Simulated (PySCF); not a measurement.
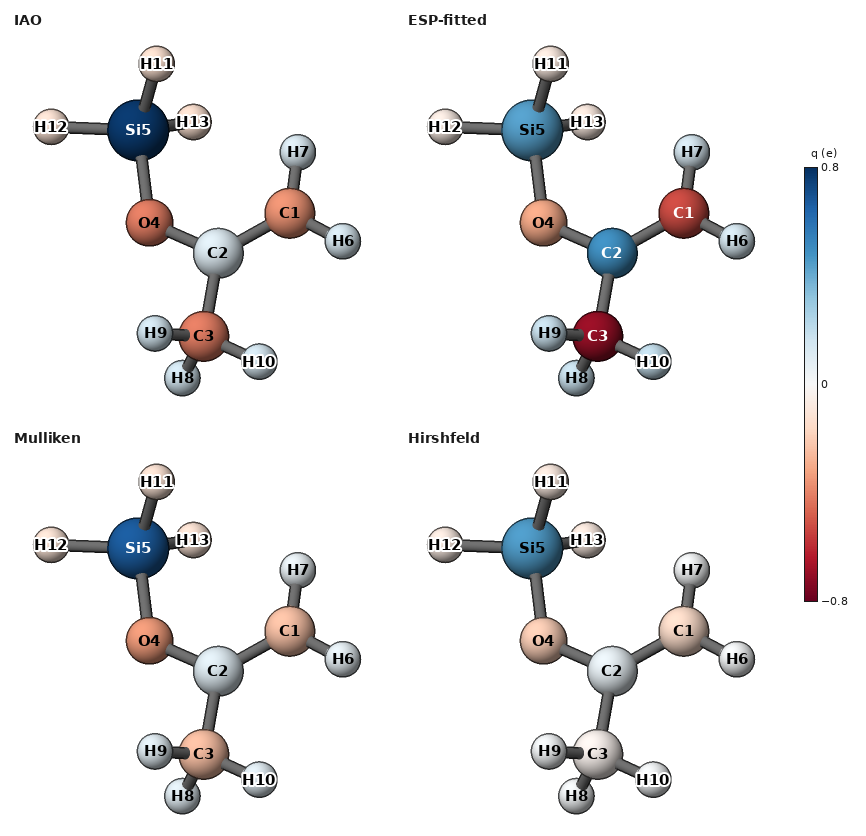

Atomic charges of one calculation by 4 schemes, on one colour scale. Computed geometry: PBE0-D3(BJ)/def2-SVP optimisation. No frequency run is at hand to confirm it as a minimum. Level of theory: PBE0/STO-3G (PySCF 2.14.0).

On which atom do the schemes disagree most?

On C3 (from −0.69 to −0.04 e).

List the charges (e), one line for each set of equivalent atoms. Atoms whose distances differ by more than 0.02 Å in this geometry are listed apart.

```csv
atom,IAO,ESP-fitted,Mulliken,Hirshfeld
C1,−0.36,−0.52,−0.24,−0.15
C2,0.10,0.49,0.09,0.06
C3,−0.41,−0.69,−0.24,−0.04
O4,−0.41,−0.30,−0.34,−0.20
Si5,0.76,0.44,0.67,0.45
H6,0.13,0.13,0.07,0.02
H7,0.12,0.14,0.06,0.01
H8,0.14,0.17,0.09,0.02
H9,0.14,0.18,0.09,0.02
H10,0.14,0.19,0.09,0.02
H11,−0.13,−0.08,−0.11,−0.08
H12,−0.11,−0.07,−0.11,−0.07
H13,−0.13,−0.08,−0.12,−0.08
```

Timing: the PBE0/STO-3G NMR shielding run behind this (13 atoms in its input) took 2.6 s on one thread of Arm Neoverse V2, with a peak memory of 0.45 GiB. The host was shared, so the time is rough.
